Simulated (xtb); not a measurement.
# Run report: C$_{2}$H$_{8}$AlBN$_{2}$, frequency calculation (part 1 of 2)

System: C$_{2}$H$_{8}$AlBN$_{2}$.
Method: GFN2-xTB (xtb 6.7.1 later snapshot).

The geometry was optimised with GFN2-xTB.

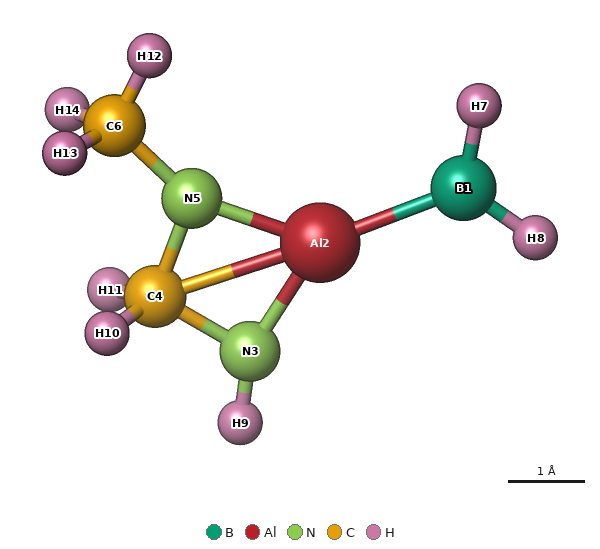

Fig. 1: The structure as given in the input (ball-and-stick view, seen at a tilt; atoms are numbered from 1 in the order of the input). Sticks mark near contacts. Bond lengths as drawn: Al–B 2.05 Å, Al–C 2.32 Å, Al–N 1.79 to 1.81 Å, B–H 1.17 Å, C–H 1.09 to 1.10 Å, C–N 1.44 to 1.47 Å and H–N 1.01 Å.

Input file (struc.xyz)
```
14

B     -0.55908     0.31422    -3.04149
Al    -0.18863    -0.35024    -1.13252
N      0.05301    -1.82023    -0.14116
C      0.23105    -0.98812     1.05773
N      0.07410     0.35814     0.50943
C      0.19841     1.42802     1.46661
H     -0.65710     1.45476    -3.30184
H     -0.68613    -0.42878    -3.94183
H      0.12830    -2.81008     0.03689
H      1.22341    -1.12736     1.52021
H     -0.52443    -1.20382     1.83283
H      0.06614     2.38246     0.96030
H      1.18635     1.41922     1.94587
H     -0.55828     1.34290     2.25778
```

File xtb.inp
```
$chrg 0
$spin 0
$hess
   step=0.01
$end
```

Hardware: 1 thread of Arm Neoverse N1, 24 GiB of memory available, shared host.

Run as:
```bash
xtb --hess --input xtb.inp -- struc.xyz | tee xtb.out
```

The program's output
```
* xtb version 6.7.1
   ID    Z sym.   atoms
    1    5 B      1
    2   13 Al     2
    3    7 N      3, 5
    4    6 C      4, 6
    5    1 H      7-14

           -------------------------------------------------
          |                Calculation Setup                |
           -------------------------------------------------

          program call               : xtb --hess --input xtb.inp -- struc.xyz
          coordinate file            : struc.xyz
          omp threads                :                     1

           -------------------------------------------------
          |                 G F N 2 - x T B                 |
           -------------------------------------------------

      * Hamiltonian:
        H0-scaling (s, p, d)           1.850000    2.230000    2.230000
        zeta-weighting                 0.500000
      * Dispersion:
        s8                             2.700000
        a1                             0.520000
        a2                             5.000000
        s9                             5.000000
      * Repulsion:
        kExp                           1.500000    1.000000
        rExp                           1.000000
      * Coulomb:
        alpha                          2.000000
        third order                    shell-resolved
        anisotropic                    true
        a3                             3.000000
        a5                             4.000000
        cn-shift                       1.200000
        cn-exp                         4.000000
        max-rad                        5.000000

          ...................................................
          :                      SETUP                      :
          :.................................................:
          :  # basis functions                  38          :
          :  # atomic orbitals                  37          :
          :  # shells                           21          :
          :  # electrons                        32          :
          :  max. iterations                   250          :
          :  Hamiltonian                  GFN2-xTB          :
          :  restarted?                      false          :
          :  GBSA solvation                  false          :
          :  PC potential                    false          :
          :  electronic temp.          300.0000000     K    :
          :  accuracy                    1.0000000          :
          :  -> integral cutoff          0.2500000E+02      :
          :  -> integral neglect         0.1000000E-07      :
          :  -> SCF convergence          0.1000000E-05 Eh   :
          :  -> wf. convergence          0.1000000E-03 e    :
          :  Broyden damping             0.4000000          :
          :  net charge                          0          :
          :  unpaired electrons                  0          :
          ...................................................

 iter      E             dE          RMSdq      gap      omega  full diag
   1    -16.4562205 -0.164562E+02  0.116E+01    2.30       0.0  T
   2    -15.0868128  0.136941E+01  0.116E+01    0.39       1.0  T
   3    -16.1827603 -0.109595E+01  0.664E+00    3.14       1.0  T
   4    -16.5777702 -0.395010E+00  0.490E+00    2.72       1.0  T
   5    -16.5625835  0.151867E-01  0.376E+00    2.84       1.0  T
   6    -16.6067558 -0.441723E-01  0.293E+00    2.66       1.0  T
   7    -16.6288134 -0.220576E-01  0.243E+00    2.50       1.0  T
   8    -16.6464716 -0.176582E-01  0.175E+00    2.14       1.0  T
   9    -16.6590969 -0.126254E-01  0.927E-01    1.28       1.0  T
  10    -16.6580310  0.106599E-02  0.106E+00    1.43       1.0  T
  11    -16.6601532 -0.212222E-02  0.768E-01    1.18       1.0  T
  12    -16.6616289 -0.147573E-02  0.199E-01    0.32       1.0  T
  13    -16.6615063  0.122643E-03  0.259E-01    0.29       1.0  T
  14    -16.6619890 -0.482754E-03  0.136E-01    0.57       1.0  T
  15    -16.6620023 -0.132806E-04  0.714E-02    0.54       1.0  T
  16    -16.6620059 -0.357988E-05  0.482E-02    0.53       1.0  T
  17    -16.6620137 -0.788097E-05  0.235E-02    0.51       1.1  T
  18    -16.6620148 -0.109716E-05  0.858E-03    0.49       3.1  T
  19    -16.6620148  0.248539E-07  0.426E-03    0.49       6.3  T
  20    -16.6620149 -0.637286E-07  0.237E-03    0.49      11.3  T
  21    -16.6620149 -0.378905E-08  0.339E-04    0.49      78.9  T
  22    -16.6620149  0.467377E-09  0.339E-04    0.49      78.8  T

   *** convergence criteria satisfied after 22 iterations ***

         #    Occupation            Energy/Eh            Energy/eV
      -------------------------------------------------------------
         1        2.0000           -0.6105978             -16.6152
       ...           ...                  ...                  ...
        10        2.0000           -0.4500177             -12.2456
        11        2.0000           -0.4473907             -12.1741
        12        2.0000           -0.4327488             -11.7757
        13        2.0000           -0.4069025             -11.0724
        14        2.0000           -0.3663627              -9.9692
        15        2.0000           -0.3434722              -9.3464
        16        1.9998           -0.3238509              -8.8124 (HOMO)
        17        0.0002           -0.3058525              -8.3227 (LUMO)
        18                         -0.1958519              -5.3294
        19                         -0.1360210              -3.7013
        20                         -0.1211383              -3.2963
        21                         -0.0469253              -1.2769
       ...                                ...                  ...
        37                          1.3312608              36.2255
      -------------------------------------------------------------
                  HL-Gap            0.0179984 Eh            0.4898 eV
             Fermi-level           -0.3148517 Eh           -8.5676 eV

 SCC (total)                   0 d,  0 h,  0 min,  0.015 sec
 SCC setup                      ...        0 min,  0.000 sec (  0.656%)
 Dispersion                     ...        0 min,  0.000 sec (  0.485%)
 classical contributions        ...        0 min,  0.000 sec (  0.095%)
 integral evaluation            ...        0 min,  0.001 sec (  9.141%)
 iterations                     ...        0 min,  0.010 sec ( 67.745%)
 molecular gradient             ...        0 min,  0.003 sec ( 21.182%)
 printout                       ...        0 min,  0.000 sec (  0.603%)

         :::::::::::::::::::::::::::::::::::::::::::::::::::::
         ::                     SUMMARY                     ::
         :::::::::::::::::::::::::::::::::::::::::::::::::::::
         :: total energy             -16.473044144080 Eh    ::
         :: gradient norm              0.000056107443 Eh/a0 ::
         :: HOMO-LUMO gap              0.489762595923 eV    ::
         ::.................................................::
         :: SCC energy               -16.661998560402 Eh    ::
         :: -> isotropic ES            0.057829082364 Eh    ::
         :: -> anisotropic ES          0.009028633674 Eh    ::
         :: -> anisotropic XC          0.009410566451 Eh    ::
         :: -> dispersion             -0.007704249636 Eh    ::
         :: repulsion energy           0.188954416322 Eh    ::
         :: add. restraining           0.000000000000 Eh    ::
         :: total charge               0.000000000000 e     ::
         :::::::::::::::::::::::::::::::::::::::::::::::::::::

           -------------------------------------------------
          |                Numerical Hessian                |
           -------------------------------------------------
step length          :   0.01000
SCC accuracy         :   0.30000
Hessian scale factor :   1.00000
frozen atoms in %    :   0.00000    0
RMS gradient         :   0.00006
estimated CPU  time      0.01 min

writing file <hessian>, containing the non-mass-weighted Hessian matrix in atomic units (Eₕ/Bohr²).

 projected vibrational frequencies (cm⁻¹)
eigval :       -0.00    -0.00    -0.00     0.00     0.00     0.00
eigval :       44.30    95.03   120.78   169.48   205.13   270.63
eigval :      287.59   405.17   421.24   484.27   552.69   615.21
eigval :      641.00   808.39   950.07  1023.12  1041.92  1108.29
eigval :     1114.12  1139.93  1143.66  1198.64  1251.61  1324.95
eigval :     1411.45  1480.87  1507.03  1530.15  2591.22  2620.15
eigval :     2739.00  2810.12  2864.04  2898.67  3011.17  3445.43
           -------------------------------------------------
          |                Property Printout                |
           -------------------------------------------------

    * Orbital Energies and Occupations

         #    Occupation            Energy/Eh            Energy/eV
      -------------------------------------------------------------
         1        2.0000           -0.6106014             -16.6153
       ...           ...                  ...                  ...
         4        2.0000           -0.5379935             -14.6395
         5        2.0000           -0.5118098             -13.9271
         6        2.0000           -0.5048135             -13.7367
         7        2.0000           -0.4950049             -13.4698
         8        2.0000           -0.4849302             -13.1956
         9        2.0000           -0.4623266             -12.5805
        10        2.0000           -0.4500180             -12.2456
        11        2.0000           -0.4473844             -12.1740
        12        2.0000           -0.4327502             -11.7757
        13        2.0000           -0.4069047             -11.0724
        14        2.0000           -0.3663610              -9.9692
        15        2.0000           -0.3434732              -9.3464
        16        1.9998           -0.3238565              -8.8126 (HOMO)
        17        0.0002           -0.3058456              -8.3225 (LUMO)
        18                         -0.1958503              -5.3294
        19                         -0.1360190              -3.7013
        20                         -0.1211373              -3.2963
        21                         -0.0469245              -1.2769
        22                         -0.0460511              -1.2531
        23                          0.0718035               1.9539
        24                          0.0980402               2.6678
        25                          0.1018366               2.7711
        26                          0.1502360               4.0881
        27                          0.1752748               4.7695
       ...                                ...                  ...
        37                          1.3312617              36.2255
      -------------------------------------------------------------
                  HL-Gap            0.0180109 Eh            0.4901 eV
             Fermi-level           -0.3148511 Eh           -8.5675 eV

     #   Z          covCN         q      C6AA      α(0)
     1   5          2.773     0.186    18.501     7.193
     2  13          3.134     0.294    95.035    19.865
     3   7          2.566    -0.358    29.240     8.031
     4   6          4.334     0.097    18.909     6.176
     5   7          2.614    -0.292    27.527     7.792
     6   6          3.690    -0.014    21.021     6.562
     7   1          0.938    -0.057     4.267     3.230
     8   1          0.938    -0.063     4.422     3.288
     9   1          0.860     0.146     1.428     1.872
    10   1          0.923    -0.005     3.143     2.773
    11   1          0.923    -0.005     3.143     2.773
    12   1          0.925     0.034     2.528     2.486
    13   1          0.923     0.018     2.763     2.600
    14   1          0.923     0.018     2.763     2.600

 Mol. C6AA /au·bohr⁶  :       2206.676309
 Mol. C8AA /au·bohr⁸  :      70258.979432
 Mol. α(0) /au        :         77.238037

Wiberg/Mayer (AO) data.
largest (>0.10) Wiberg bond orders for each atom

 ---------------------------------------------------------------------------
     #   Z sym  total        # sym  WBO       # sym  WBO       # sym  WBO
```
